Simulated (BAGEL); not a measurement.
# BH2SClO (SMILES OB(S)Cl): RI-MP2/def2-SVPD (density fitting with qzvpp-jkfit)

Aim: the energy change on altering one bond length of BH2SClO at RI-MP2/def2-SVPD (density fitting with qzvpp-jkfit), from 2 runs. 

The calculation is run with BAGEL 1.2.2.

1 further run of the same task is left out (set aside as unsound or not needed).

## (1) The molecule

BH2SClO has 6 atoms, charge 0, and is taken as a singlet. As SMILES, `OB(S)Cl`. Geometry: relaxed at PBE0-D4/def2-TZVP. This is one conformer, not always the lowest.

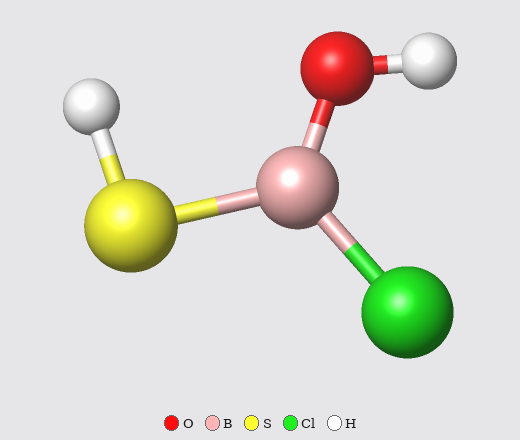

The structure, seen from a chosen angle (oxygen red, boron pink, sulfur yellow, chlorine green, hydrogen white).

## (2) The energy at RI-MP2/def2-SVPD (density fitting with qzvpp-jkfit)

Input file job.json:

```json
{ "bagel" : [

{
  "title" : "molecule",
  "basis" : "def2-svpd.json",
  "df_basis" : "qzvpp-jkfit",
  "angstrom" : true,
  "geometry" : [
    { "atom" : "O", "xyz" : [    0.301700,    0.908000,   -0.627200 ] },
    { "atom" : "B", "xyz" : [   -0.232300,   -0.218400,   -0.112900 ] },
    { "atom" : "S", "xyz" : [    0.333000,   -0.896100,    1.455800 ] },
    { "atom" : "Cl", "xyz" : [   -1.520700,   -1.084000,   -0.964300 ] },
    { "atom" : "H", "xyz" : [   -0.088300,    1.162600,   -1.468700 ] },
    { "atom" : "H", "xyz" : [    1.248600,    0.063900,    1.671200 ] }
  ]
},
{
  "title" : "hf"
},
{
  "title" : "mp2",
  "ncore" : 12
}

]}
```

The basis set def2-SVPD is read from a file made from the Basis Set Exchange's data (not shown).

On the command line:

```
$ BAGEL_NUM_THREADS=1 BAGEL job.json > job.out
```

Standard output:

```text
* using 1 threads per process

  ===============================================================
  ===============================================================

  *** Geometry ***

  { "atom" : "O", "xyz" : [      0.570130,      1.715871,     -1.185236 ] },
  { "atom" : "B", "xyz" : [     -0.438983,     -0.412716,     -0.213350 ] },
  { "atom" : "S", "xyz" : [      0.629279,     -1.693384,      2.751063 ] },
  { "atom" : "Cl", "xyz" : [     -2.873707,     -2.048463,     -1.822263 ] },
  { "atom" : "H", "xyz" : [     -0.166863,      2.196996,     -2.775441 ] },
  { "atom" : "H", "xyz" : [      2.359512,      0.120753,      3.158110 ] },

  Number of auxiliary basis functions:      444

  Since a DF basis is specified, we compute 2- and 3-index integrals:
    o Being stored without compression. Storage requirement is 0.045 GB

  Number of basis functions:      113
  Number of electrons      :       48

    * METHOD: MOLECULE                             0.27

  *** RHF ***

  === Nuclear Repulsion ===
   185.6608348315

      * DIIS with orbital gradients will be used.

  === RHF iteration (def2-svpd.json) ===
      0       -957.34852362          0.01629976           0.10
      1       -957.47941737          0.01201740           0.09
      2       -957.54523878          0.00148519           0.10
      3       -957.54727994          0.00033727           0.10
      4       -957.54741170          0.00009994           0.11
      5       -957.54742275          0.00001999           0.07
      6       -957.54742330          0.00000513           0.07
      7       -957.54742333          0.00000167           0.09
      8       -957.54742334          0.00000072           0.08
      9       -957.54742334          0.00000022           0.07
     10       -957.54742334          0.00000006           0.07
     11       -957.54742334          0.00000002           0.07
     12       -957.54742334          0.00000001           0.07
    * SCF iteration converged.

    * Permanent dipole moment:
           (   -0.182799,    -0.544009,     0.355237) a.u.

    * METHOD: HF                                   1.38

  *** RHF ***

  === Nuclear Repulsion ===
   185.6608348315

      * DIIS with orbital gradients will be used.

  === RHF iteration (def2-svpd.json) ===
      0       -957.54742334          0.00000000           0.10
    * SCF iteration converged.

    * Permanent dipole moment:
           (   -0.182800,    -0.544010,     0.355237) a.u.

  === DF-MP2 calculation ===

    * freezing 12 orbitals
    * 3-index integral transformation done
    * assembly done

      MP2 correlation energy:   -0.5661576353      0.06

      MP2 total energy:       -958.1135809733

    * METHOD: MP2                                  0.27

  ===============================================================
```

Run time: 2.8 s. Hardware: 1 thread of Intel Xeon 6975P-C (Granite Rapids), shared host; peak memory 0.14 GiB.

## (3) The distorted shape

Input file input.json:

```json
{ "bagel" : [

{
  "title" : "molecule",
  "basis" : "def2-svpd.json",
  "df_basis" : "qzvpp-jkfit",
  "angstrom" : true,
  "geometry" : [
    { "atom" : "O", "xyz" : [       0.132103,       1.111318,      -1.097830 ] },
    { "atom" : "B", "xyz" : [      -0.401897,      -0.015082,      -0.583530 ] },
    { "atom" : "S", "xyz" : [       0.333000,      -0.896100,       1.455800 ] },
    { "atom" : "Cl", "xyz" : [      -1.690297,      -0.880682,      -1.434930 ] },
    { "atom" : "H", "xyz" : [      -0.257897,       1.365918,      -1.939330 ] },
    { "atom" : "H", "xyz" : [       1.248600,       0.063900,       1.671200 ] }
  ]
},

{
  "title" : "hf"
},

{
  "title" : "mp2",
  "ncore" : 12
}

]}
```

The basis set def2-SVPD is read from a file made from the Basis Set Exchange's data (not shown).

On the command line:

```
$ BAGEL_NUM_THREADS=1 BAGEL input.json > input.out
```

Standard output:

```text
* using 1 threads per process

  ===============================================================
  ===============================================================

  *** Geometry ***

  { "atom" : "O", "xyz" : [      0.249638,      2.100087,     -2.074598 ] },
  { "atom" : "B", "xyz" : [     -0.759475,     -0.028501,     -1.102712 ] },
  { "atom" : "S", "xyz" : [      0.629279,     -1.693384,      2.751063 ] },
  { "atom" : "Cl", "xyz" : [     -3.194198,     -1.664248,     -2.711625 ] },
  { "atom" : "H", "xyz" : [     -0.487355,      2.581211,     -3.664803 ] },
  { "atom" : "H", "xyz" : [      2.359512,      0.120753,      3.158110 ] },

  Number of auxiliary basis functions:      444

  Since a DF basis is specified, we compute 2- and 3-index integrals:
    o Being stored without compression. Storage requirement is 0.045 GB

  Number of basis functions:      113
  Number of electrons      :       48

    * METHOD: MOLECULE                             0.25

  *** RHF ***

  === Nuclear Repulsion ===
   169.1566004797

      * DIIS with orbital gradients will be used.

  === RHF iteration (def2-svpd.json) ===
      0       -957.29287285          0.01600663           0.09
      1       -957.42145414          0.01186186           0.08
      2       -957.48903141          0.00140521           0.07
      3       -957.49114163          0.00032915           0.07
      4       -957.49128901          0.00011154           0.08
      5       -957.49130299          0.00003833           0.08
      6       -957.49130462          0.00001552           0.09
      7       -957.49130493          0.00000329           0.07
      8       -957.49130495          0.00000110           0.07
      9       -957.49130495          0.00000049           0.08
     10       -957.49130495          0.00000017           0.07
     11       -957.49130495          0.00000005           0.07
     12       -957.49130495          0.00000002           0.07
     13       -957.49130495          0.00000001           0.07
    * SCF iteration converged.

    * Permanent dipole moment:
           (    0.112422,    -0.718423,     0.971588) a.u.

    * METHOD: HF                                   1.31

  *** RHF ***

  === Nuclear Repulsion ===
   169.1566004797

      * DIIS with orbital gradients will be used.

  === RHF iteration (def2-svpd.json) ===
      0       -957.49130495          0.00000000           0.08
    * SCF iteration converged.

    * Permanent dipole moment:
           (    0.112422,    -0.718423,     0.971588) a.u.

  === DF-MP2 calculation ===

    * freezing 12 orbitals
    * 3-index integral transformation done
    * assembly done

      MP2 correlation energy:   -0.5675438213      0.06

      MP2 total energy:       -958.0588487759

    * METHOD: MP2                                  0.23

  ===============================================================
```

Wall time 2.5 s (1 thread of Intel Xeon 6975P-C (Granite Rapids), shared host); peak memory 0.14 GiB.

## (4) Outcome

At RI-MP2/def2-SVPD (density fitting with qzvpp-jkfit), 12 core orbitals frozen:

```
                                                         quantity          value
                                        first shape: total energy  -958.11358 Eh
        first shape: correlation energy (12 core orbitals frozen)     -566.2 mEh
                                    distorted shape: total energy  -958.05885 Eh
    distorted shape: correlation energy (12 core orbitals frozen)     -567.5 mEh
energy change with the B2–S3 bond stretched from 1.800 to 2.340 Å       1.489 eV
```

With the B2–S3 bond stretched from 1.800 to 2.340 Å the energy rises by 1.49 eV (144 kJ/mol). The first shape isn't relaxed at this level, so the change isn't measured from a minimum.
